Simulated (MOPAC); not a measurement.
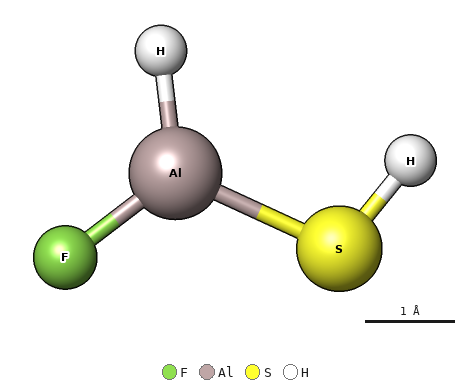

Figure 1. The starting structure (ball-and-stick view, seen on its broad side). Sticks mark near contacts. Bond lengths as drawn: Al–F 1.59 Å, Al–H 1.40 Å, Al–S 2.05 Å and H–S 1.30 Å.

Geometry relaxation, with input and output: AlH2SF (charge +1) (part 1 of 2)

The run: geometry relaxation of AlH2SF, charge +1, multiplicity 2. Method and program: MNDO, unrestricted (MOPAC 23.2.5).

The geometry was optimised with MNDO.

**The input (run.mop)**
```
GNORM=0.05 CYCLES=300 DISP CHARGE=1 MNDO AUX(PRECISION=6) THREADS=1


F     -1.172528 1    -1.495047 1     0.870053 1
Al    -0.492414 1    -0.321951 1     0.049247 1
S      1.447684 1     0.165237 1     0.501006 1
H     -1.197703 1     0.358999 1    -0.953002 1
H      1.733754 1     1.133826 1    -0.311830 1
```

Run as:
```bash
mopac run.mop
```

**The program's output**
```
MOPAC v23.2.5
MNDO CALCULATION RESULTS

 *  MNDO       - The MNDO Hamiltonian to be used
 *
 *
 *
 *                 CHARGE ON SYSTEM = +1
 *
 *
 *
 *  THREADS=1  - MULTI-THREADING NOT USED
 *  CYCLES=    - DO A MAXIMUM OF 300 STEPS
 *  GNORM      - EXIT WHEN GRADIENT NORM DROPS BELOW 0.050
 *  AUX        - OUTPUT AUXILIARY INFORMATION
 *  DISP       - PRINT DISPERSION AND HYDROGEN BOND ENERGIES
GNORM=0.05 CYCLES=300 DISP CHARGE=1 MNDO AUX(PRECISION=6) THREADS=1

   ATOM   CHEMICAL          X               Y               Z
  NUMBER   SYMBOL      (ANGSTROMS)     (ANGSTROMS)     (ANGSTROMS)

     1       F         -1.17252800  *  -1.49504700  *   0.87005300  *
     2      Al         -0.49241400  *  -0.32195100  *   0.04924700  *
     3       S          1.44768400  *   0.16523700  *   0.50100600  *
     4       H         -1.19770300  *   0.35899900  *  -0.95300200  *
     5       H          1.73375400  *   1.13382600  *  -0.31183000  *

          CARTESIAN COORDINATES

    NO.       ATOM           X           Y           Z

     1         F         -1.1725     -1.4950      0.8701
     2        Al         -0.4924     -0.3220      0.0492
     3         S          1.4477      0.1652      0.5010
     4         H         -1.1977      0.3590     -0.9530
     5         H          1.7338      1.1338     -0.3118

           Empirical Formula: H2 F Al S  =     5 atoms

      MOLECULAR POINT GROUP   :   Cs

          UHF CALCULATION, NO. OF ALPHA ELECTRONS =    9
                           NO. OF BETA  ELECTRONS =    8

          Geometry optimization using EF

          DIAGONAL MATRIX USED AS START HESSIAN
```

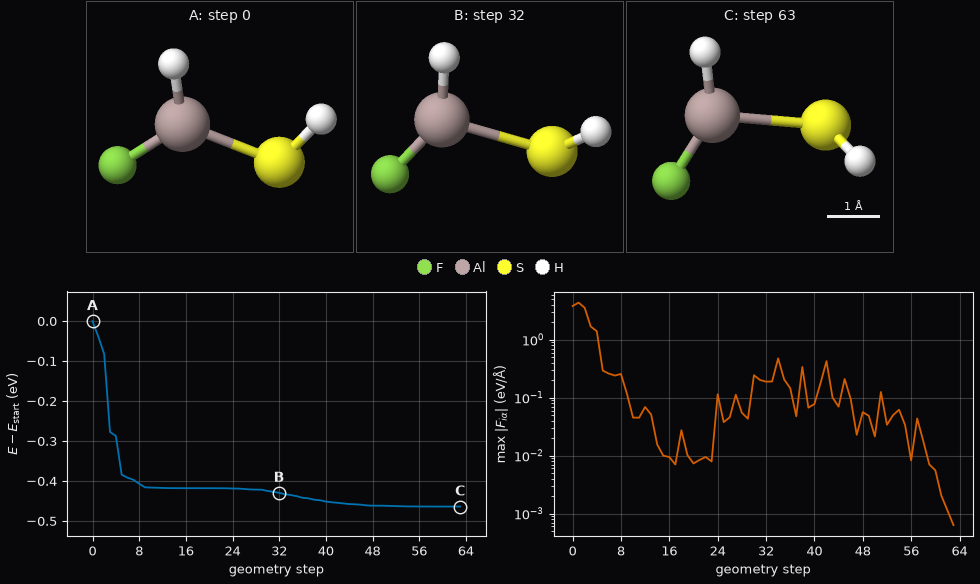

Figure 2. Frames of the relaxation (ball-and-stick view, seen at a tilt) above the curves, on which the letters mark them (steps are counted from 0).

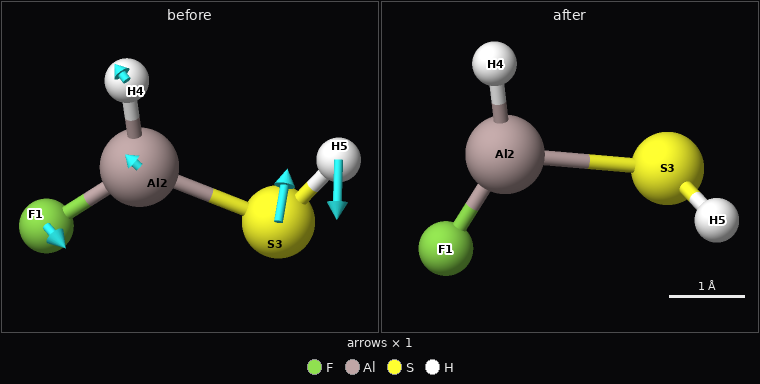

Figure 3. Before (left) and after (right) the relaxation, at one scale (ball-and-stick view, seen at a tilt). The teal arrows give the displacements, at true length. The energy falls by 0.464 eV in 63 geometry steps. The largest force component goes from 3.8 to 0.00063 eV/Å. H5 moves most after the best rigid fit: 0.82 Å. Largest moves by element: H 0.82 Å, S 0.76 Å, F 0.44 Å, Al 0.26 Å. Among the contacts that change: Al2–S3 2.051 → 2.286 Å, F1–Al2 1.585 → 1.552 Å, Al2–H4 1.402 → 1.386 Å, S3–H5 1.296 → 1.304 Å. Among the angles that change: F1–Al2–H4 120.9° → 142.2°, S3–Al2–H4 121.2° → 107.6°, F1–Al2–S3 117.9° → 110.2°. (Atoms are counted from 1 in the order of the input.)

```
 CYCLE:     1 TIME:   0.016 TIME LEFT:  2.00D  GRAD.:   117.141 HEAT:  127.5229
 CYCLE:     2 TIME:   0.000 TIME LEFT:  2.00D  GRAD.:   182.011 HEAT:  126.6267
 CYCLE:     3 TIME:   0.000 TIME LEFT:  2.00D  GRAD.:   142.021 HEAT:  125.6281
 CYCLE:     4 TIME:   0.008 TIME LEFT:  2.00D  GRAD.:    82.760 HEAT:  121.1355
 CYCLE:     5 TIME:   0.000 TIME LEFT:  2.00D  GRAD.:    69.880 HEAT:  120.9024
 CYCLE:     6 TIME:   0.000 TIME LEFT:  2.00D  GRAD.:    15.137 HEAT:  118.6648
 CYCLE:     7 TIME:   0.000 TIME LEFT:  2.00D  GRAD.:    11.533 HEAT:  118.4977
 CYCLE:     8 TIME:   0.008 TIME LEFT:  2.00D  GRAD.:    10.972 HEAT:  118.3763
 CYCLE:     9 TIME:   0.000 TIME LEFT:  2.00D  GRAD.:    13.596 HEAT:  118.1472
 CYCLE:    10 TIME:   0.000 TIME LEFT:  2.00D  GRAD.:     4.355 HEAT:  117.9399
 CYCLE:    11 TIME:   0.008 TIME LEFT:  2.00D  GRAD.:     2.265 HEAT:  117.9257
 CYCLE:    12 TIME:   0.000 TIME LEFT:  2.00D  GRAD.:     2.109 HEAT:  117.9162
 CYCLE:    13 TIME:   0.000 TIME LEFT:  2.00D  GRAD.:     2.819 HEAT:  117.9041
 CYCLE:    14 TIME:   0.008 TIME LEFT:  2.00D  GRAD.:     2.240 HEAT:  117.8956
 CYCLE:    15 TIME:   0.000 TIME LEFT:  2.00D  GRAD.:     0.693 HEAT:  117.8929
 CYCLE:    16 TIME:   0.000 TIME LEFT:  2.00D  GRAD.:     0.452 HEAT:  117.8914
 CYCLE:    17 TIME:   0.000 TIME LEFT:  2.00D  GRAD.:     0.371 HEAT:  117.8909
 CYCLE:    18 TIME:   0.008 TIME LEFT:  2.00D  GRAD.:     0.345 HEAT:  117.8906
 CYCLE:    19 TIME:   0.000 TIME LEFT:  2.00D  GRAD.:     1.072 HEAT:  117.8912
 CYCLE:    20 TIME:   0.000 TIME LEFT:  2.00D  GRAD.:     0.435 HEAT:  117.8894
 CYCLE:    21 TIME:   0.008 TIME LEFT:  2.00D  GRAD.:     0.333 HEAT:  117.8892
 CYCLE:    22 TIME:   0.000 TIME LEFT:  2.00D  GRAD.:     0.383 HEAT:  117.8884
 CYCLE:    23 TIME:   0.000 TIME LEFT:  2.00D  GRAD.:     0.578 HEAT:  117.8869
 CYCLE:    24 TIME:   0.008 TIME LEFT:  2.00D  GRAD.:     0.447 HEAT:  117.8855
 CYCLE:    25 TIME:   0.000 TIME LEFT:  2.00D  GRAD.:     4.744 HEAT:  117.8718
 CYCLE:    26 TIME:   0.000 TIME LEFT:  2.00D  GRAD.:     1.438 HEAT:  117.8685
 CYCLE:    27 TIME:   0.008 TIME LEFT:  2.00D  GRAD.:     2.234 HEAT:  117.8447
 CYCLE:    28 TIME:   0.008 TIME LEFT:  2.00D  GRAD.:     4.924 HEAT:  117.8193
 CYCLE:    29 TIME:   0.000 TIME LEFT:  2.00D  GRAD.:     2.274 HEAT:  117.8093
 CYCLE:    30 TIME:   0.008 TIME LEFT:  2.00D  GRAD.:     1.987 HEAT:  117.8046
 CYCLE:    31 TIME:   0.000 TIME LEFT:  2.00D  GRAD.:     9.636 HEAT:  117.7318
 CYCLE:    32 TIME:   0.008 TIME LEFT:  2.00D  GRAD.:     8.918 HEAT:  117.6793
 CYCLE:    33 TIME:   0.000 TIME LEFT:  2.00D  GRAD.:     8.376 HEAT:  117.6213
 CYCLE:    34 TIME:   0.000 TIME LEFT:  2.00D  GRAD.:     8.688 HEAT:  117.5428
 CYCLE:    35 TIME:   0.000 TIME LEFT:  2.00D  GRAD.:    15.824 HEAT:  117.4956
 CYCLE:    36 TIME:   0.008 TIME LEFT:  2.00D  GRAD.:    10.130 HEAT:  117.4294
 CYCLE:    37 TIME:   0.000 TIME LEFT:  2.00D  GRAD.:     5.856 HEAT:  117.3399
 CYCLE:    38 TIME:   0.000 TIME LEFT:  2.00D  GRAD.:     1.953 HEAT:  117.3058
 CYCLE:    39 TIME:   0.008 TIME LEFT:  2.00D  GRAD.:    15.511 HEAT:  117.2244
 CYCLE:    40 TIME:   0.000 TIME LEFT:  2.00D  GRAD.:     3.662 HEAT:  117.1967
 CYCLE:    41 TIME:   0.000 TIME LEFT:  2.00D  GRAD.:     3.225 HEAT:  117.1188
 CYCLE:    42 TIME:   0.008 TIME LEFT:  2.00D  GRAD.:     5.957 HEAT:  117.0781
 CYCLE:    43 TIME:   0.000 TIME LEFT:  2.00D  GRAD.:    14.648 HEAT:  117.0483
 CYCLE:    44 TIME:   0.000 TIME LEFT:  2.00D  GRAD.:     3.991 HEAT:  117.0122
 CYCLE:    45 TIME:   0.000 TIME LEFT:  2.00D  GRAD.:     2.501 HEAT:  116.9748
 CYCLE:    46 TIME:   0.008 TIME LEFT:  2.00D  GRAD.:     7.261 HEAT:  116.9603
 CYCLE:    47 TIME:   0.000 TIME LEFT:  2.00D  GRAD.:     3.268 HEAT:  116.9393
 CYCLE:    48 TIME:   0.000 TIME LEFT:  2.00D  GRAD.:     1.197 HEAT:  116.8974
 CYCLE:    49 TIME:   0.008 TIME LEFT:  2.00D  GRAD.:     1.860 HEAT:  116.8819
 CYCLE:    50 TIME:   0.000 TIME LEFT:  2.00D  GRAD.:     2.326 HEAT:  116.8816
 CYCLE:    51 TIME:   0.000 TIME LEFT:  2.00D  GRAD.:     0.867 HEAT:  116.8794
 CYCLE:    52 TIME:   0.008 TIME LEFT:  2.00D  GRAD.:     5.917 HEAT:  116.8672
 CYCLE:    53 TIME:   0.000 TIME LEFT:  2.00D  GRAD.:     1.472 HEAT:  116.8562
 CYCLE:    54 TIME:   0.000 TIME LEFT:  2.00D  GRAD.:     2.036 HEAT:  116.8476
 CYCLE:    55 TIME:   0.008 TIME LEFT:  2.00D  GRAD.:     2.582 HEAT:  116.8396
 CYCLE:    56 TIME:   0.000 TIME LEFT:  2.00D  GRAD.:     1.532 HEAT:  116.8378
 CYCLE:    57 TIME:   0.008 TIME LEFT:  2.00D  GRAD.:     0.435 HEAT:  116.8348
 CYCLE:    58 TIME:   0.000 TIME LEFT:  2.00D  GRAD.:     1.716 HEAT:  116.8329
 CYCLE:    59 TIME:   0.000 TIME LEFT:  2.00D  GRAD.:     0.713 HEAT:  116.8319
 CYCLE:    60 TIME:   0.008 TIME LEFT:  2.00D  GRAD.:     0.265 HEAT:  116.8314
 CYCLE:    61 TIME:   0.000 TIME LEFT:  2.00D  GRAD.:     0.290 HEAT:  116.8314
 CYCLE:    62 TIME:   0.000 TIME LEFT:  2.00D  GRAD.:     0.083 HEAT:  116.8313
 CYCLE:    63 TIME:   0.000 TIME LEFT:  2.00D  GRAD.:     0.056 HEAT:  116.8313
 CYCLE:    64 TIME:   0.008 TIME LEFT:  2.00D  GRAD.:     0.030 HEAT:  116.8313

     GRADIENT =  0.03040 IS LESS THAN CUTOFF =  0.05000

 -------------------------------------------------------------------------------
 GNORM=0.05 CYCLES=300 DISP CHARGE=1 MNDO AUX(PRECISION=6) THREADS=1

     GEOMETRY OPTIMISED USING EIGENVECTOR FOLLOWING (EF).
     SCF FIELD WAS ACHIEVED

                              MNDO CALCULATION

          FINAL HEAT OF FORMATION =        116.83133 KCAL/MOL =     488.82229 KJ/MOL

          TOTAL ENERGY            =     -17931.66890 KCAL/MOL = ELECTRONIC ENERGY + CORE-CORE REPULSION
          ENERGY OF ATOMS         =      18048.50023 KCAL/MOL
                              SUM =        116.83133 KCAL/MOL
          DISPERSION ENERGY       =          0.00000 KCAL/MOL
                              SUM =        116.83133 KCAL/MOL = FINAL HEAT OF FORMATION

          TOTAL ENERGY            =       -777.59076 EV
          ELECTRONIC ENERGY       =      -1396.52499 EV
          CORE-CORE REPULSION     =        618.93423 EV
          COSMO AREA              =        106.14 SQUARE ANGSTROMS
          COSMO VOLUME            =         93.43 CUBIC ANGSTROMS

          GRADIENT NORM           =          0.03040          =       0.01359 PER ATOM
          IONIZATION POTENTIAL    =         16.822388 EV
          ALPHA SOMO LUMO (EV)    =        -17.257 -6.266
          BETA  SOMO LUMO (EV)    =        -16.822 -8.248
          NO. OF ALPHA ELECTRONS  =          9
          NO. OF BETA  ELECTRONS  =          8
          MOLECULAR WEIGHT        =         80.0557         POINT GROUP:  C1

          MOLECULAR DIMENSIONS (Angstroms)

            Atom       Atom       Distance
            H     5    F     1     3.71924
            H     4    F     1     2.56119
            S     3    H     5     0.98156

          SCF CALCULATIONS        =         76

          WALL-CLOCK TIME         =      0.188 SECONDS
          COMPUTATION TIME        =      0.118 SECONDS

   ATOM   CHEMICAL          X               Y               Z
  NUMBER   SYMBOL      (ANGSTROMS)     (ANGSTROMS)     (ANGSTROMS)

     1       F         -1.13141397  *  -1.34505219  *   1.06783712  *
     2      Al         -0.63433334  *  -0.42744322  *  -0.08033287  *
     3       S          1.54428844  *   0.17014525  *   0.27237588  *
     4       H         -1.04943297  *   0.17675506  *  -1.25625980  *
     5       H          1.59642953  *   1.18298485  *   1.09262766  *

                             CARTESIAN COORDINATES

   1    F       -1.131413972    -1.345052193     1.067837125
   2   Al       -0.634333343    -0.427443218    -0.080332873
   3    S        1.544288445     0.170145254     0.272375880
   4    H       -1.049432971     0.176755059    -1.256259800
   5    H        1.596429527     1.182984850     1.092627656

           Empirical Formula: H2 F Al S  =     5 atoms

      MOLECULAR POINT GROUP   :   C1

          ALPHA EIGENVALUES
 -48.67314 -29.98890 -21.72749 -21.13595 -20.66731 -20.48674 -19.27597 -18.08971
 -17.25671  -6.26646  -5.24500  -4.33910  -3.28789  -0.17946
```
